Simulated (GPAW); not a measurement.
# HfGe2As4 monolayer: dipole along the normal against field, fitted and tested on a withheld row

System: HfGe2As4 monolayer, 4 As, 2 Ge and 1 Hf in the cell. Cell as run: a = 3.874, b = 3.874, c = 26.202 Å, angles 90.0, 90.0, 120.0°, 7 atoms. From the study “Screening of a field by HfGe2As4 monolayer”.

Method: GPAW, PAW setups; layer in a repeated cell with vacuum, relaxation of atoms and in-plane cell; induced dipole against applied field (GPAW 26.7.0). Settings shared by all rows: cutoff 400 eV. The layer's cell and atoms come from the relaxation; spin-orbit coupling and temperature are left out.

Results; the value marked ? is withheld:

```
field (V/Å)  dipole along the normal (e·Å)
       -0.2                        -0.1777
       -0.1                        -0.0889
      -0.05                        -0.0444
          0                         0.0011
       0.05                         0.0444
        0.1                              ?
        0.2                         0.1777
        0.3                         0.2667
```

**Question.** Fit the rows given and predict the dipole along the normal at field = 0.1 V/Å.

**Law.** In a weak field the induced dipole is proportional to the field, so the points should lie on a straight line whose intercept is the permanent dipole. In symbols, p = c0 + c1 F, with dipole along the normal in e·Å.

**Fit.** Least squares on 7 rows: the means are 0.0285714 for F and 0.0255571 for the value; the sums about the means are Sxx = 0.179286 and Sxy = 0.159309. So c1 = Sxy/Sxx = 0.888574 and c0 = 0.0255571 − c1 × 0.0285714 = 1.6932e-4.

```
field (V/Å)  computed       fit  computed − fit
       -0.2   -0.1777  -0.17755        -0.00015
       -0.1   -0.0889  -0.08869        -0.00021
      -0.05   -0.0444  -0.04426        -0.00014
          0    0.0011   0.00017         0.00093
       0.05    0.0444   0.04460        -0.00020
        0.2    0.1777   0.17788        -0.00018
        0.3    0.2667   0.26674        -0.00004
```

The slope, 0.889 e Å²/V, is the response of the cell; times 14.40 eV Å it is a polarisability volume α of 12.8 Å³. Over the cell's area of 12.99 Å², 4πα/A = 12.4 Å, which in a slab model is d (1 − 1/ε).

**Prediction.** At field = 0.1 V/Å the law predicts 0.08903 e·Å. The computed value is 0.0889 e·Å, 0.00013 below the prediction (0.1 % of it). The row lies between fitted rows, so this is an interpolation. The miss is smaller than the rms residual of the fit, 0.00038.

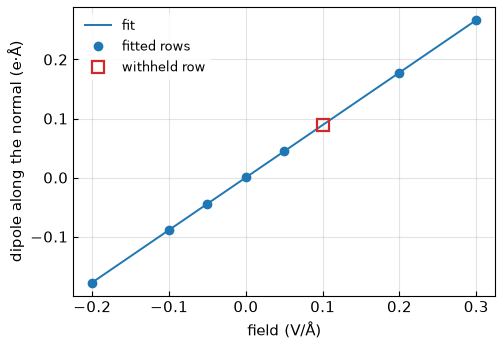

The rows, the fitted law and the withheld row.

Wall times in the study that this comes from, which may hold more runs than are used here (GPAW, whole script, PBE, HfGe2As4, 7 atoms, k-mesh 9×9, cutoff 400 eV): 8 runs, 37 s to 2.8 min each, on 1 thread of Intel Xeon 6975P-C (Granite Rapids), shared host.

[Logs are printed without paths, hosts, clocks, repeated set-up lines and the standing remarks that a program may print on its own settings, such as how far it seeks lower states.]

[Hosts, paths, dates, database ids (printed as entryN), source tags and the programs' standing remarks are cut or masked in the printed files.]
